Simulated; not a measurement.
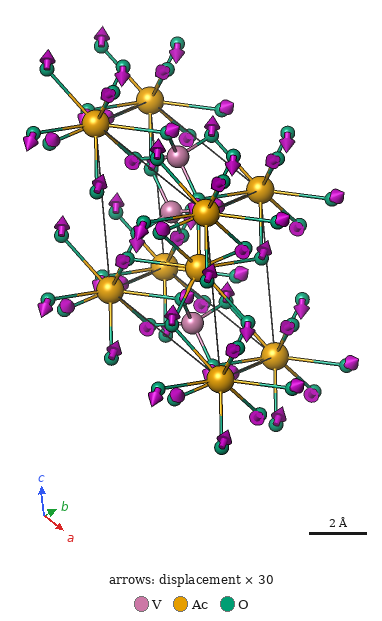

A relaxation of a crystal of AcVO$_{4}$ (built on the zircon type) (coarse preliminary run). The starting structure is drawn; purple arrows show the displacements (the part carried along by the change of the cell is left out), magnified 30 times.

The picture is a ball-and-stick view of the cell of the calculation, seen slightly off an axis.

Case: volume 16.717 Å^3/atom.

The calculation used an electronic-structure code, DFT PBE, scalar-relativistic, plane waves, PAW.

Input file:
```yaml
crystal:
  lattice:
    - [-3.8849403402, 3.8849403402, 3.3228971544]
    - [3.8849403402, -3.8849403402, 3.3228971544]
    - [3.8849403402, 3.8849403402, -3.3228971544]
  atoms:
    - { symbol: V, position: [0.5, 0.5, 0.0] }
    - { symbol: V, position: [0.25, 0.75, 0.5] }
    - { symbol: Ac, position: [0.75, 0.25, 0.5] }
    - { symbol: Ac, position: [0.0, 0.0, 0.0] }
    - { symbol: O, position: [0.1671994392, 0.336927866, 0.8302715732] }
    - { symbol: O, position: [0.5828005608, 0.913072134, 0.6697284268] }
    - { symbol: O, position: [0.2433437073, 0.913072134, 0.3302715732] }
    - { symbol: O, position: [0.5066562927, 0.336927866, 0.1697284268] }
    - { symbol: O, position: [0.663072134, 0.8328005608, 0.1697284268] }
    - { symbol: O, position: [0.086927866, 0.7566562927, 0.6697284268] }
    - { symbol: O, position: [0.086927866, 0.4171994392, 0.3302715732] }
    - { symbol: O, position: [0.663072134, 0.4933437073, 0.8302715732] }
basis:
  ecutwfc: 600
  ecutrho_ratio: 5
kpoints:
  mp_grid: { grid: [4, 4, 4] }
hamiltonian:
  xc: pbe
scf:
  occupations: { method: gaussian, width: 0.05 }
output:
  forces: true
  stress: true
  eigenvalues: true
relax:
  f_tol: 0.04
  max_steps: 40
  cell: { stress_tol: 0.4, fix: [volume] }
```

Atoms of which element are displaced furthest, and by how much?

Oxygen: up to 0.027 Å, against 0.000 Å for actinium.

Describe the change and its energy.

The largest moves relative to the cell, 0.027 Å, are those of 8 atoms (O5, O6, O7, O8 and others). O10 goes roughly along [0 1 1]. Ac and V stay in place. The drawn cell changes at constant volume: a = b = c 6.421 → 6.414 Å (−0.1 %), α 105.5° → 106.0°, β 105.5° → 106.0°, γ 117.7° → 116.7°. Among the contacts that change: V1–Ac4 3.323 → 3.364 Å, Ac3–O12 2.630 → 2.592 Å, Ac3–O10 2.599 → 2.635 Å, V1–O12 1.707 → 1.727 Å. The space group stays I4_1/amd (No. 141). After 3 accepted moves (4 points after the start) the energy has fallen by 7.4 meV per atom. Largest force component: 0.71 eV/Å at the start, 0.0058 eV/Å at the end. The pressure goes from 2.22 to −0.53 GPa. The SCF was repeated once at an unchanged geometry on a basis and grid sized afresh for the cell, which shifted the energy by less than 0.05 meV per atom at most.

Cost: the PBE fixed-volume relaxation behind this (12 atoms in its input) took 24 s on 8 threads (processor not recorded). The program was a development build.
